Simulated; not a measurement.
## CH2F2 (difluoromethane): methods side by side

CH2F2: 5 atoms, total charge 0, spin state singlet. As SMILES, `FCF`. Geometry: relaxed at PBE0-D4/def2-TZVP. The run starts from this shape.

```xyz
5

F    -1.0733    0.1912    0.6983
C     0.0101   -0.0169   -0.0823
F     1.0905   -0.1792    0.7132
H    -0.1427   -0.9329   -0.6595
H     0.1653    0.8642   -0.7111
```

Quantity: the adiabatic ionisation energy (to the doublet cation, no zero-point term), in eV. The values are calculated.

| level | kind | program | value (eV) | CPU time (all runs) |
| --- | --- | --- | --- | --- |
| HF/STO-3G | Hartree–Fock | unnamed code | 8.83 | 2.9 s |
| HF/3-21G | Hartree–Fock | unnamed code | 11.47 | 4.7 s |
| HF/6-31G* (Cartesian functions) | Hartree–Fock | unnamed code | 11.72 | 10 s |
| PBE/def2-SVP | GGA | unnamed code | 11.77 | 15 s |
| B3LYP/6-31G* (Cartesian functions) | global hybrid | unnamed code | 12.25 | 14 s |
| MP2/6-31G* (Cartesian functions) | perturbation theory | unnamed code | 12.40 | 11 s |

The values span 8.83 to 12.40 eV. Without the sets that lack polarisation functions the rows with a basis span only 11.72 to 12.40 eV. Times are those of the runs behind each value, whatever else they computed, on shared processors: orders of magnitude only.

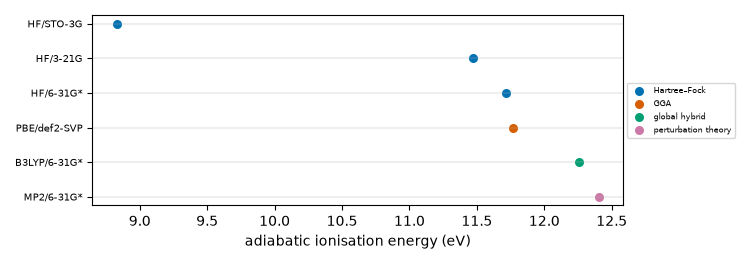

The values of the table, level by level.

Hardware for the timed runs behind this: one thread of Arm Neoverse V2. The hosts were shared with other jobs. The program was a development build.
